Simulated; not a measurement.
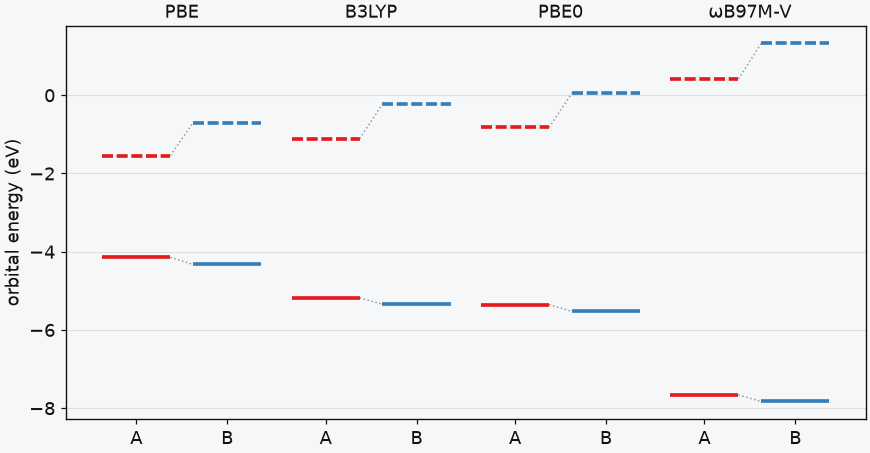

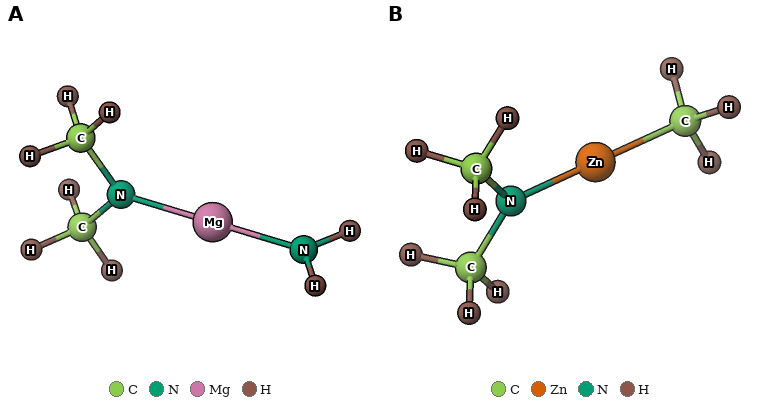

One change: A, C₂H₈MgN₂ (SMILES C[N](C)[Mg][NH2]), becomes B, C₃H₉NZn (SMILES [CH3][Zn][N](C)C). MgNH₂ (bound through Mg) on N is replaced by CH₃Zn (bound through Zn). HOMO (solid) and LUMO (dashed) computed in def2-TZVPP at PBE0-D4/def2-TZVP geometries, both minima by their frequencies, gas phase. Empty levels above zero depend strongly on the basis.

**What does the change do to HOMO and LUMO?**

PBE: the HOMO falls by 0.18 eV, the LUMO rises by 0.84 eV, and the separation goes from 2.60 to 3.62 eV. B3LYP: the HOMO falls by 0.16 eV, the LUMO rises by 0.88 eV, and the separation goes from 4.07 to 5.11 eV. PBE0: the HOMO falls by 0.17 eV, the LUMO rises by 0.88 eV, and the separation goes from 4.53 to 5.58 eV. ωB97M-V: the HOMO falls by 0.17 eV, the LUMO rises by 0.91 eV, and the separation goes from 8.08 to 9.15 eV.

**Do the functionals agree on the effect?**

They agree on the direction for both levels; the HOMO shift lies between −0.18 and −0.16 eV and the LUMO shift between 0.84 and 0.91 eV, while the separations themselves differ by up to 5.5 eV between functionals.

Caveats: one conformer of each flexible molecule.
